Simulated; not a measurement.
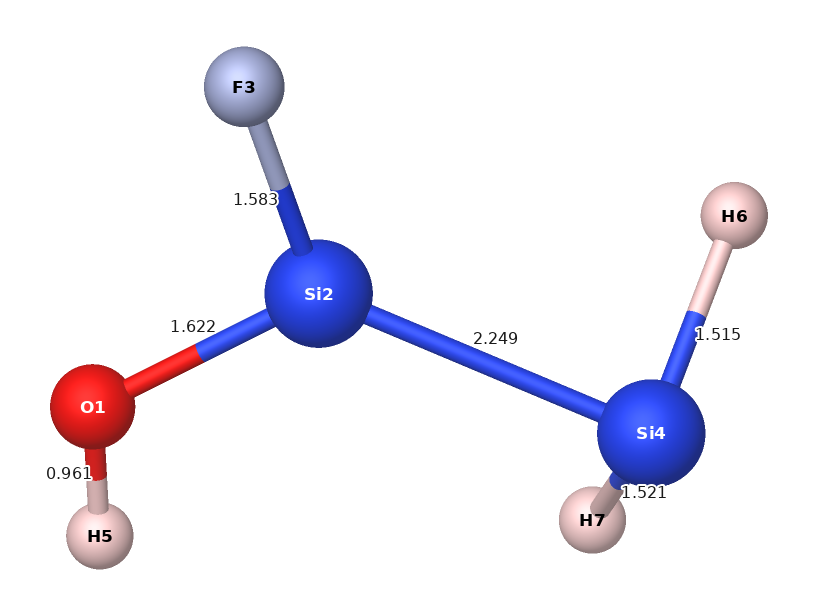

The numbers beside the sticks are distances in Å. Sticks don't show bond order. Computed geometry: PBE0-D4/def2-TZVP optimisation. No frequency run is at hand to confirm it as a minimum.

Q: Assign a bond order to each marked bond.

A: O1–Si2 single; O1–H5 single; Si2–F3 single; Si2–Si4 double; Si4–H6 single; Si4–H7 single.

Q: Write the SMILES.

A: O[Si](F)=[SiH2]

Time and hardware: the PBE0-D4/def2-TZVP relaxation behind this (7 atoms in its input) took 31 s of wall time on 2 threads of Arm Neoverse V2. The host was shared, so the time is rough. The program was a development build.
